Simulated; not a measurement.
# Relaxation around Ca on the In site in InP

Ca on the In site in InP, a crystal with space group F4̄3m: charge state −1, in a supercell of 64 atoms whose total spin moment was set to 2 μB. The atoms were relaxed with PBE.

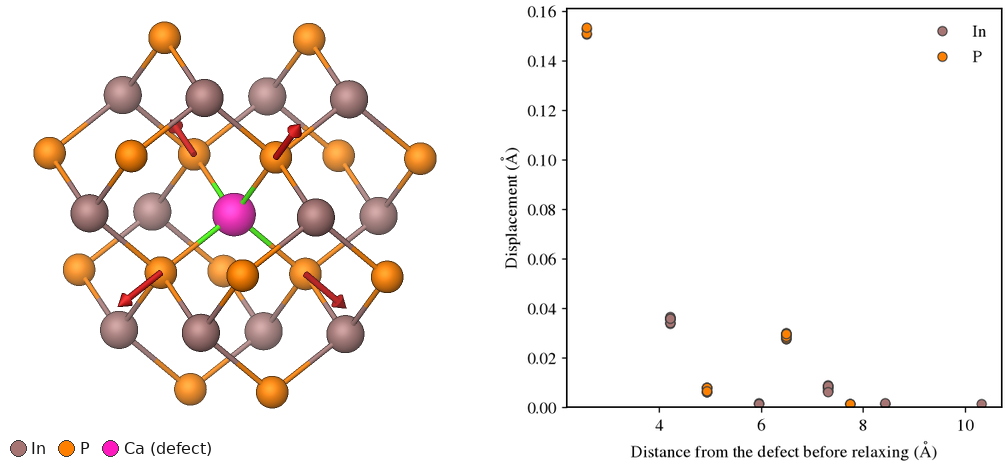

Left: the surroundings of the defect before relaxing, with arrows 10 times as long as the displacements. Right: how far each other atom moves.

The nearest neighbours of the Ca atom are four P. Their distance from it grows from 2.58 to 2.73 Å on average. The largest displacement of another atom is 0.15 Å; beyond 6.0 Å, half the shortest distance between a defect and its periodic image, no atom moves by more than 0.04 Å.

Cost of the run (relaxation of atoms, PBE, spin-polarised, CaIn31P32, 64 atoms, charge -1, k-mesh 1×1×1, cutoff 420 eV): 2.6 min of wall time on 4 threads of Arm Neoverse V1, shared host.
